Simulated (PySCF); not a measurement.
## Geometry relaxation of CuCl

The run: geometry relaxation of CuCl, SMILES [Cl][Cu]. Method and program: PBE0/def2-TZVP, RKS, dispersion D4 (PySCF 2.14.0).

The atoms were displaced at random from an optimised geometry.

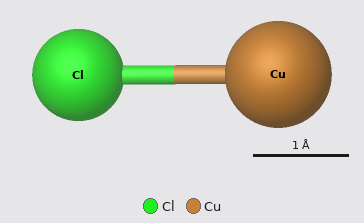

Fig. 1: The input geometry (ball-and-stick view, seen on its broad side). Sticks mark near contacts. Bond lengths as drawn: Cl–Cu 2.12 Å.

Input file (input.py)
```python
from pyscf import gto, dft
from pyscf.geomopt.geometric_solver import kernel as optimise

molecule = gto.M(
    atom='geometry.xyz',
    spin=0,
    max_memory=1860,
    basis='def2-tzvp',
    verbose=3,
)

mf = dft.RKS(molecule, xc='pbe0')
mf = mf.density_fit(auxbasis='def2-universal-jkfit')
mf.grids.level = 4
mf.disp = 'd4'
mf.conv_tol = 1e-09
mf.max_cycle = 100
converged, mol_eq = optimise(mf, maxsteps=100)
print('converged:', converged)
print(mol_eq.tostring())

mf.reset(mol_eq)
molecule = mol_eq
mf.kernel()
e_final = mf.e_tot
print('E(%s) = %.9f' % ('PBE0', e_final))
```

File geometry.xyz
```
2

Cl     0.858810    -0.393280     0.482453
Cu    -0.906985     0.322235    -0.439467
```

Run as:
```bash
OMP_NUM_THREADS=1 python input.py
```

The program's output
```
#|     Arguments passed to driver run_optimizer():      |#
customengine              <pyscf.geomopt.geometric_solver.PySCFEngine object>
maxiter                   100
----------------------------------------------------------
Custom engine selected.
Bonds will be generated from interatomic distances less than 1.20 times sum of covalent radii
6 internal coordinates being used (instead of 6 Cartesians)
Internal coordinate system (atoms numbered from 1):
Distance 1-2
Translation-X 1-2
Translation-Y 1-2
Translation-Z 1-2
Rotation-A 1-2
Rotation-B 1-2
Rotation-C 1-2
<class 'geometric.internal.Distance'> : 1
<class 'geometric.internal.TranslationX'> : 1
<class 'geometric.internal.TranslationY'> : 1
<class 'geometric.internal.TranslationZ'> : 1
<class 'geometric.internal.RotationA'> : 1
<class 'geometric.internal.RotationB'> : 1
<class 'geometric.internal.RotationC'> : 1
> ===== Optimization Info: ====
> Job type: Energy minimization
> Maximum number of optimization cycles: 100
> Initial / maximum trust radius (Angstrom): 0.100 / 0.300
> Convergence Criteria:
> Will converge when all 5 criteria are reached:
>  |Delta-E| < 1.00e-06
>  RMS-Grad  < 3.00e-04
>  Max-Grad  < 4.50e-04
>  RMS-Disp  < 1.20e-03
>  Max-Disp  < 1.80e-03
> === End Optimization Info ===

Geometry optimization cycle 1
Cartesian coordinates (Angstrom)
 Atom        New coordinates             dX        dY        dZ
  Cl   0.858810  -0.393280   0.482453    0.000000  0.000000  0.000000
  Cu  -0.906985   0.322235  -0.439467    0.000000  0.000000  0.000000

WARN: Mole.unit (angstrom) is changed to Bohr

converged SCF energy = -2100.37417307635
--------------- DFRKS_Scanner gradients ---------------
         x                y                z
0 Cl     0.0078597307    -0.0031835081     0.0041069860
1 Cu    -0.0078551642     0.0031843974    -0.0040982496
----------------------------------------------
cycle 1: E = -2100.37417308  dE = -2100.37  norm(grad) = 0.0133198
Step    0 : Gradient = 9.419e-03/9.422e-03 (rms/max) Energy = -2100.3741730763
Hessian Eigenvalues: 5.00000e-02 5.00000e-02 5.00000e-02 ... 5.00000e-02 5.00000e-02 2.40539e-01

Geometry optimization cycle 2
Cartesian coordinates (Angstrom)
 Atom        New coordinates             dX        dY        dZ
  Cl   0.850121  -0.389787   0.477843   -0.008689  0.003493 -0.004610
  Cu  -0.898393   0.318723  -0.435042    0.008592 -0.003512  0.004425
converged SCF energy = -2100.37445361746
--------------- DFRKS_Scanner gradients ---------------
         x                y                z
0 Cl     0.0040357627    -0.0016342198     0.0021104589
1 Cu    -0.0040305479     0.0016347259    -0.0021013353
----------------------------------------------
cycle 2: E = -2100.37445362  dE = -0.000280541  norm(grad) = 0.00683706
Step    1 : Displace = 1.036e-02/1.036e-02 (rms/max) Trust = 1.000e-01 (=) Grad = 4.835e-03/4.839e-03 (rms/max) E (change) = -2100.3744536175 (-2.805e-04) Quality = 1.521
Hessian Eigenvalues: 4.99987e-02 5.00000e-02 5.00000e-02 ... 5.00000e-02 5.00000e-02 1.17073e-01

Geometry optimization cycle 3
Cartesian coordinates (Angstrom)
 Atom        New coordinates             dX        dY        dZ
  Cl   0.840898  -0.386097   0.472879   -0.009223  0.003690 -0.004965
  Cu  -0.889397   0.315011  -0.430475    0.008996 -0.003712  0.004568
converged SCF energy = -2100.37454484855
--------------- DFRKS_Scanner gradients ---------------
         x                y                z
0 Cl    -0.0004205991     0.0001713335    -0.0002165364
1 Cu     0.0004276514    -0.0001716592     0.0002262807
----------------------------------------------
cycle 3: E = -2100.37454485  dE = -9.12311e-05  norm(grad) = 0.00071882
Step    2 : Displace = 1.093e-02/1.093e-02 (rms/max) Trust = 1.414e-01 (+) Grad = 5.083e-04/5.134e-04 (rms/max) E (change) = -2100.3745448485 (-9.123e-05) Quality = 0.914
Hessian Eigenvalues: 4.99953e-02 5.00000e-02 5.00000e-02 ... 5.00000e-02 5.00000e-02 1.29386e-01

Geometry optimization cycle 4
Cartesian coordinates (Angstrom)
 Atom        New coordinates             dX        dY        dZ
  Cl   0.841705  -0.386439   0.473249    0.000807 -0.000342  0.000370
  Cu  -0.890328   0.315360  -0.431012   -0.000931  0.000349 -0.000537
converged SCF energy = -2100.37454579604
--------------- DFRKS_Scanner gradients ---------------
         x                y                z
0 Cl     0.0000239461    -0.0000087768     0.0000155899
1 Cu    -0.0000171138     0.0000085471    -0.0000059243
----------------------------------------------
cycle 4: E = -2100.3745458  dE = -9.47488e-07  norm(grad) = 3.59795e-05
```

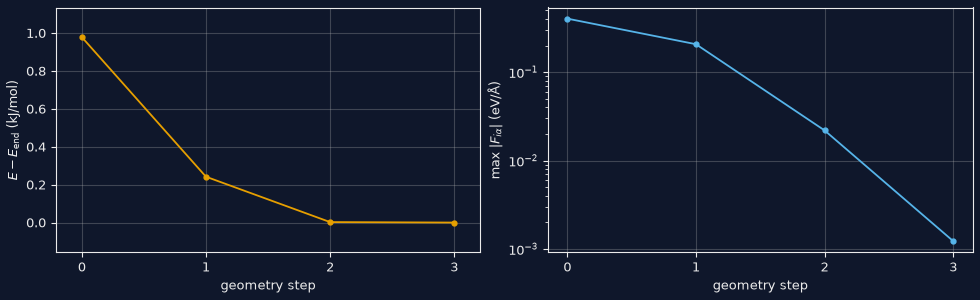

Fig. 2: Progress of the relaxation, step by step (steps are counted from 0).

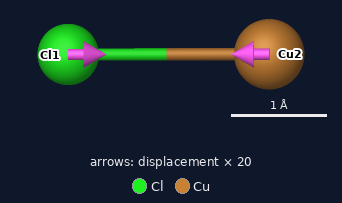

Fig. 3: The starting structure with the displacements as pink arrows, magnified 20 times (ball-and-stick view, seen on its broad side). The two geometries are laid on each other by the best rigid fit. The largest moves after the best rigid fit, 0.020 Å, are those of Cl1 and Cu2. By element the largest moves are Cu 0.020 Å, Cl 0.020 Å. Among the contacts that change: Cl1–Cu2 2.117 → 2.076 Å. The energy falls by 0.98 kJ/mol in 3 geometry steps. The largest force component goes from 0.4 to 0.0012 eV/Å. (Atoms are counted from 1 in the order of the input.)

```
Step    3 : Displace = 1.039e-03/1.039e-03 (rms/max) Trust = 2.000e-01 (+) Grad = 2.544e-05/2.989e-05 (rms/max) E (change) = -2100.3745457960 (-9.475e-07) Quality = 0.948
Hessian Eigenvalues: 4.99953e-02 5.00000e-02 5.00000e-02 ... 5.00000e-02 5.00000e-02 1.29386e-01
Converged! =D

converged: True
Cl          0.84170521       -0.38643863        0.47324893
Cu         -0.89032768        0.31536010       -0.43101193
converged SCF energy = -2100.37454579637
E(PBE0) = -2100.374545796
```

Trajectory as extended XYZ (Å, eV, eV/Å), 4 frames, from step=0 to step=3
```
2
Properties=species:S:1:pos:R:3:forces:R:3 step=0 energy=-57154.09288
Cl    0.8588   -0.3933    0.4825   -0.4042   0.1637  -0.2112
Cu   -0.9070    0.3222   -0.4395    0.4039  -0.1637   0.2107
2
Properties=species:S:1:pos:R:3:forces:R:3 step=1 energy=-57154.10052
Cl    0.8501   -0.3898    0.4778   -0.2075   0.0840  -0.1085
Cu   -0.8984    0.3187   -0.4350    0.2073  -0.0841   0.1081
2
Properties=species:S:1:pos:R:3:forces:R:3 step=2 energy=-57154.10300
Cl    0.8409   -0.3861    0.4729    0.0216  -0.0088   0.0111
Cu   -0.8894    0.3150   -0.4305   -0.0220   0.0088  -0.0116
2
Properties=species:S:1:pos:R:3:forces:R:3 step=3 energy=-57154.10303
Cl    0.8417   -0.3864    0.4732   -0.0012   0.0005  -0.0008
Cu   -0.8903    0.3154   -0.4310    0.0009  -0.0004   0.0003
```

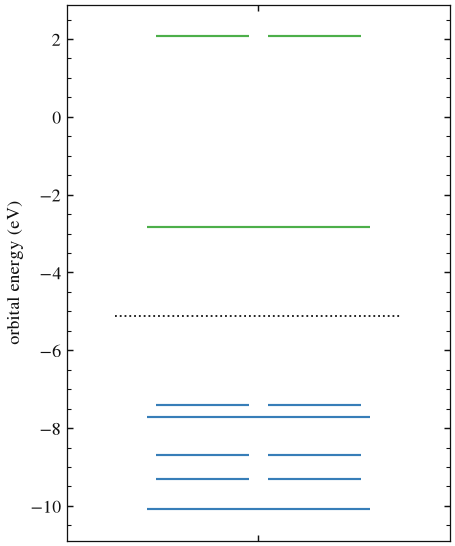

Fig. 4: Orbital energies near the frontier; the dotted line parts filled from empty levels, and levels within 0.02 eV of each other stand side by side. Highest filled −7.40 eV, lowest empty −2.84 eV, 4.56 eV apart.

Summary

```tsv
quantity	value
outcome	converged
total energy	−2100.374546 hartree
dispersion energy	−0.000928 hartree
basis functions	82
HOMO	−7.40 eV
LUMO	−2.84 eV
dipole moment	5.22 D
hardware	1 thread of Arm Neoverse V1, 24 GiB of memory available, shared host
wall time	27 s
peak memory	0.73 GiB
```
